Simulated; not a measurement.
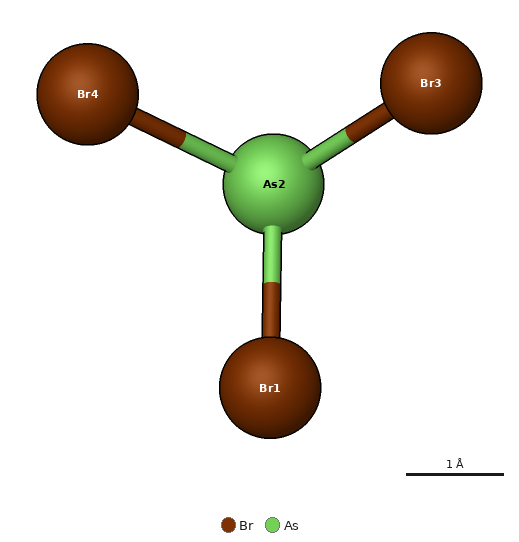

*The starting structure (ball-and-stick view, seen on its broad side; atoms are numbered from 1 in the order of the input).*

## Run report: AsBr₃, geometry relaxation

AsBr₃ (arsenous tribromide), SMILES Br[As](Br)Br, computed with PBE/def2-SVP, RKS.

The geometry comes from this level: PBE0-D4/def2-TZVP. Figures and captions count atoms from 1; the log counts them from 0 in places.

## Input file
```yaml
crystal:
  periodic: [false, false, false]
  atoms:
    - {symbol: Br, position_ang: [0.779010, 0.506390, 1.865670]}
    - {symbol: As, position_ang: [-0.764320, -0.142470, 0.239520]}
    - {symbol: Br, position_ang: [0.404740, -1.898580, -0.758720]}
    - {symbol: Br, position_ang: [-0.419420, 1.534660, -1.346470]}
basis:
  gaussian: {orbitals: def2-SVP}
hamiltonian: {xc: pbe}
output: {orbitals: {seedname: orbitals}}
magnetization: {spin_polarized: false}
relax: {f_tol: 0.002}
```

Command:
```bash
dft run input.yaml --threads 1 --pin off --max-ram 3480MiB --events-out events.jsonl --progress --plain --runs-dir runs
```

## Output
```
The last accepted step is kept in runs//last_step.txt (removed where the run ends without a failure and the disk answers)
Functional definition: PBE
  name "PBE"
  parameter kappa = 0.804
  parameter beta = 0.06672455060314922
  exchange = pbe_x(kappa = kappa, mu = beta*pi^2/3)
  correlation = pbe_c(beta = beta)
1398 factors; their error is unknown
mean field evaluation 1: about -270908.7256 eV, gradient 2.2e1 eV
mean field evaluation 2: about -270905.0704 eV, gradient 4.3e1 eV
mean field evaluation 4: about -270909.6524 eV, gradient 1.3e0 eV
mean field evaluation 8: about -270909.4668 eV, gradient 1.0e-1 eV
mean field evaluation 16: about -270909.4668 eV, gradient 4.3e-5 eV
mean field -270909.46677739 eV, -9955.7392750374 hartree, gradient 4.3e-5 eV, S^2 0.000000; 0 other end points of the search recorded, 0 dependent functions left out
the calculation of the forces begins
reference -270909.46680820 eV, -9955.7392761696 hartree; 69, 69 occupied and 59, 59 virtual orbitals, 1398 factors
relax step   1: F+E_penalty+E_count = -270909.46677739 eV  Δ(F+E_penalty+E_count) = +0.000e0 eV  max|allowed force component| = 5.085e-1 eV/Å  Δτ_max = 0.0000 Å  (24 SCF iters, accepted)
these checks for a lower state are left out or cut short: starts, cluster_reference, orbital_swaps, neighbouring_geometries, increment
1398 factors; their error is unknown
mean field -270909.49568020 eV, -9955.7403371957 hartree, gradient 1.4e-5 eV, S^2 0.000000; 0 other end points of the search recorded, 0 dependent functions left out
the calculation of the forces begins
reference -270909.49571148 eV, -9955.7403383453 hartree; 69, 69 occupied and 59, 59 virtual orbitals, 1398 factors
relax step   2: F+E_penalty+E_count = -270909.49568020 eV  Δ(F+E_penalty+E_count) = -2.890e-2 eV  max|allowed force component| = 1.051e-1 eV/Å  Δτ_max = 0.0700 Å  (26 SCF iters, accepted)
these checks for a lower state are left out or cut short: starts, cluster_reference, orbital_swaps, neighbouring_geometries, increment
1398 factors; their error is unknown
mean field -270909.49919201 eV, -9955.7404662526 hartree, gradient 3.2e-5 eV, S^2 0.000000; 0 other end points of the search recorded, 0 dependent functions left out
the calculation of the forces begins
reference -270909.49922320 eV, -9955.7404673987 hartree; 69, 69 occupied and 59, 59 virtual orbitals, 1398 factors
relax step   3: F+E_penalty+E_count = -270909.49919201 eV  Δ(F+E_penalty+E_count) = -3.512e-3 eV  max|allowed force component| = 7.359e-3 eV/Å  Δτ_max = 0.0213 Å  (23 SCF iters, accepted)
these checks for a lower state are left out or cut short: starts, cluster_reference, orbital_swaps, neighbouring_geometries, increment
1398 factors; their error is unknown
mean field evaluation 32: about -270909.4992 eV, gradient 1.9e-5 eV
mean field -270909.49919472 eV, -9955.7404663521 hartree, gradient 1.9e-5 eV, S^2 0.000000; 0 other end points of the search recorded, 0 dependent functions left out
the calculation of the forces begins
reference -270909.49922590 eV, -9955.7404674981 hartree; 69, 69 occupied and 59, 59 virtual orbitals, 1398 factors
relax step   4: F+E_penalty+E_count = -270909.49919472 eV  Δ(F+E_penalty+E_count) = -2.706e-6 eV  max|allowed force component| = 2.474e-4 eV/Å  Δτ_max = 0.0004 Å  (17 SCF iters, accepted)
```

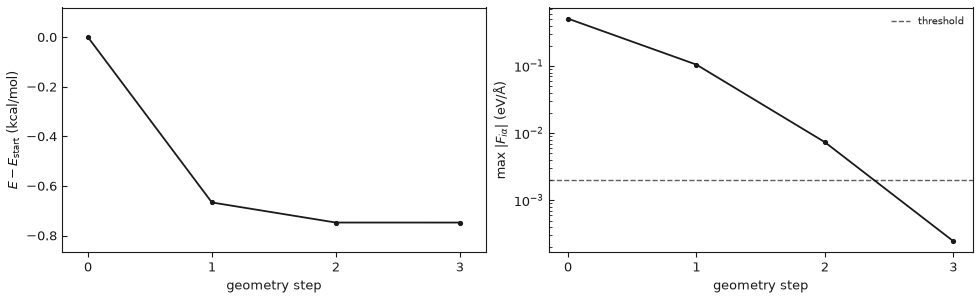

*Progress of the relaxation, step by step (the first geometry is step 0 here and step 1 in the log).*

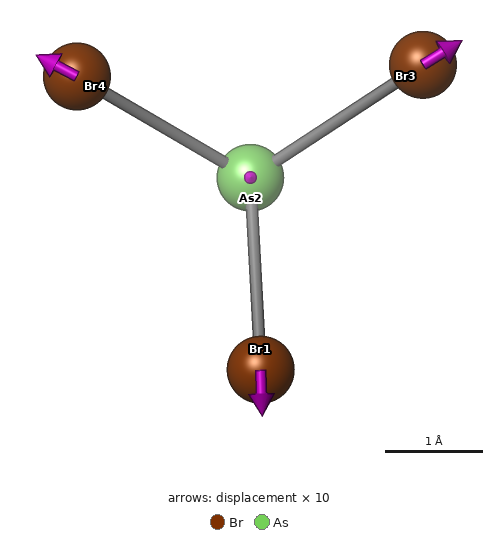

*The starting structure with the displacements as pink arrows, magnified 10 times (ball-and-stick view, seen on its broad side). The two geometries are laid on each other by the best rigid fit.*

After 3 geometry steps the energy has fallen by 0.75 kcal/mol. The largest force component goes from 0.51 to 0.00025 eV/Å. The largest moves after the best rigid fit, 0.049 Å, are those of Br1, Br3 and Br4. Largest moves by element: Br 0.049 Å, As 0.009 Å. Distances before and after: As2–Br3 2.334 → 2.372 Å. (Atoms are counted from 1 in the order of the input.)

```
1398 factors; their error is unknown
mean field -270909.49919472 eV, -9955.7404663521 hartree, gradient 1.9e-5 eV, S^2 0.000000; 1 other end points of the search recorded, 0 dependent functions left out
the calculation of the forces begins
reference -270909.49922590 eV, -9955.7404674981 hartree; 69, 69 occupied and 59, 59 virtual orbitals, 1398 factors
Total energy: -270909.49922590 eV, -9955.7404674981 hartree
Atom 0 at     0.788439     0.516693     1.912616 Å, force    -0.000174    -0.000063    -0.000126 eV/Å
Atom 1 at    -0.755484    -0.140808     0.236854 Å, force     0.000247     0.000080     0.000128 eV/Å
Atom 2 at     0.405344    -1.945129    -0.773917 Å, force    -0.000039    -0.000000    -0.000002 eV/Å
Atom 3 at    -0.438289     1.569244    -1.375554 Å, force    -0.000034    -0.000016     0.000000 eV/Å
Dipole moment:    -0.232672    -0.043344     0.073074 e Å
```

## Trajectory as extended XYZ (Å, eV, eV/Å), 4 frames, from step=1 to step=4
```
4
Properties=species:S:1:pos:R:3:forces:R:3 step=1 energy=-270909.46678
Br    0.7790    0.5064    1.8657    0.2963   0.1426   0.4176
As   -0.7643   -0.1425    0.2395   -0.5085  -0.0948   0.1594
Br    0.4047   -1.8986   -0.7587    0.2057  -0.4390  -0.2175
Br   -0.4194    1.5347   -1.3465    0.0065   0.3912  -0.3596
4
Properties=species:S:1:pos:R:3:forces:R:3 step=2 energy=-270909.49568
Br    0.7880    0.5202    1.9337   -0.0248  -0.0239  -0.1051
As   -0.7385   -0.1376    0.2315   -0.0109  -0.0017   0.0053
Br    0.4011   -1.9654   -0.7789   -0.0038   0.1030   0.0345
Br   -0.4506    1.5828   -1.3863    0.0395  -0.0773   0.0653
4
Properties=species:S:1:pos:R:3:forces:R:3 step=3 energy=-270909.49919
Br    0.7886    0.5167    1.9127   -0.0036  -0.0014  -0.0030
As   -0.7558   -0.1409    0.2369    0.0074   0.0015  -0.0016
Br    0.4055   -1.9452   -0.7740   -0.0026   0.0028   0.0018
Br   -0.4382    1.5694   -1.3757   -0.0012  -0.0029   0.0028
4
Properties=species:S:1:pos:R:3:forces:R:3 step=4 energy=-270909.49919
Br    0.7884    0.5167    1.9126   -0.0002  -0.0001  -0.0001
As   -0.7555   -0.1408    0.2369    0.0002   0.0001   0.0001
Br    0.4053   -1.9451   -0.7739    0.0000   0.0000   0.0000
Br   -0.4383    1.5692   -1.3756    0.0000   0.0000   0.0000
```

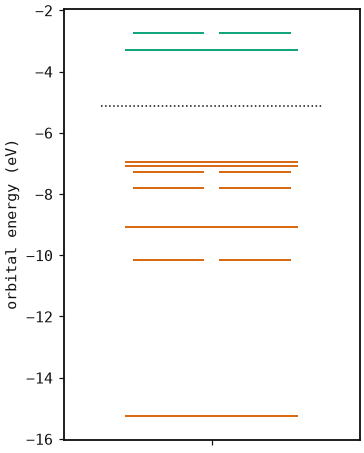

*Orbital energies near the frontier; the dotted line parts filled from empty levels, and levels within 0.02 eV of each other stand side by side.*

Highest filled −6.94 eV, lowest empty −3.28 eV, 3.66 eV apart.

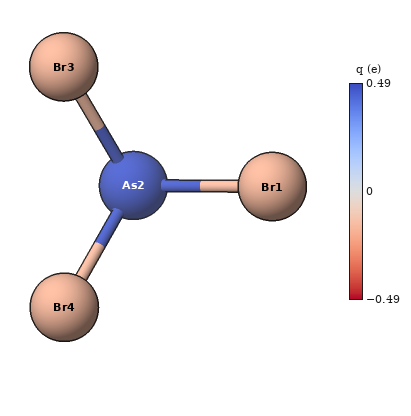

*Mulliken charges, as the colour of each atom (ball-and-stick view, seen on its broad side; atoms are numbered from 1 in the order of the input).*

By element: Br −0.15 and As +0.46 e.

## Key numbers

| quantity | value |
| --- | --- |
| outcome | converged |
| total energy | −9955.740467 hartree |
| basis functions | 128 |
| largest force | 0.000 eV/Å |
| SCF solution under orbital rotations | stable |
| HOMO | −6.94 eV |
| LUMO | −3.28 eV |
| dipole moment | 1.19 D |
| hardware | 1 thread of Arm Neoverse V1, 24 GiB of memory available, shared host |
| wall time | 22 s |
| peak memory | 0.19 GiB |
